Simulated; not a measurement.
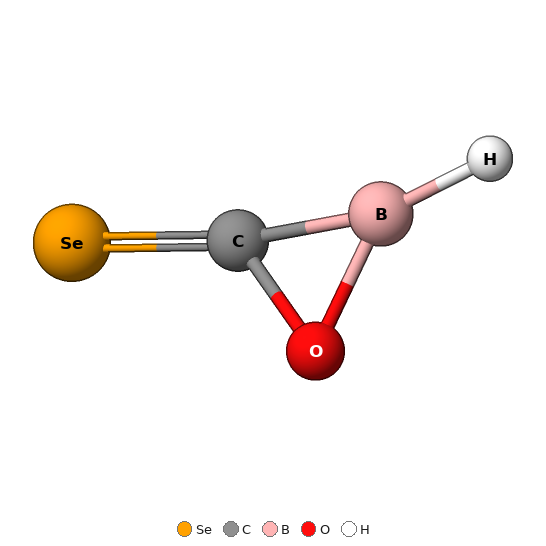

Computed geometry: PBE0-D4/def2-TZVP optimisation. No frequency run is at hand to confirm it as a minimum. Method: RKS PBE0-D4/def2-TZVPP.

What does the calculation give?

The species is CHBOSe (`[Se]=C1BO1`).
- HOMO energy (Kohn–Sham orbital): −6.58 eV
- LUMO energy (Kohn–Sham orbital): −2.77 eV
- HOMO–LUMO gap: 3.81 eV

The PBE0-D4/def2-TZVPP run behind this (5 atoms in its input) took 2.5 s (wall time) on 2 threads of Arm Neoverse V1. The host was shared, and the program was a development build.
